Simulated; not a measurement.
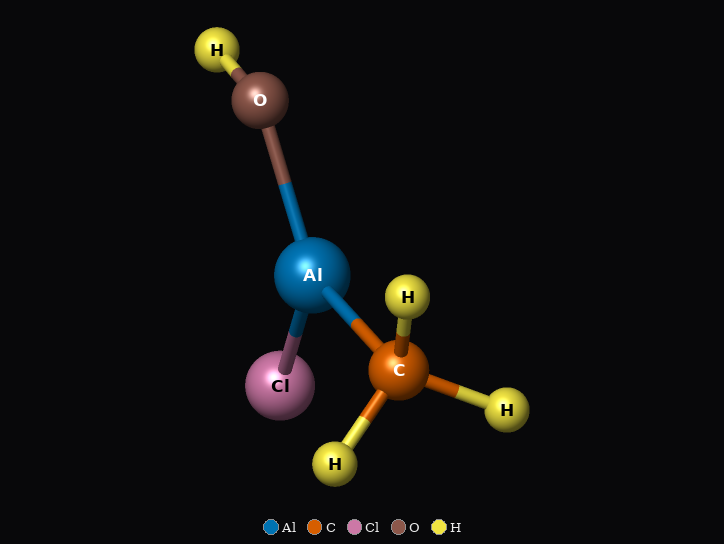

Sticks follow a distance rule. Harmonic vibrations computed with RKS PBE0-D4/def2-TZVP at a stationary point of the same level.

**Is this a minimum or a saddle point?**

A minimum: no imaginary frequency, and the lowest mode lies at 47 cm⁻¹.

**How many vibrational modes are there, and where do they lie?**

18 modes: 47, 155, 198, 211, 394, 464, 632, 663, 674, 729, 891, 1225, 1441, 1442, 3049, 3126, 3145, 3958 cm⁻¹.

The PBE0-D4/def2-TZVP vibrational analysis behind this (8 atoms in its input) took 32 s on 8 threads of Arm Neoverse V1. The host was shared with other jobs. The program was a development build.
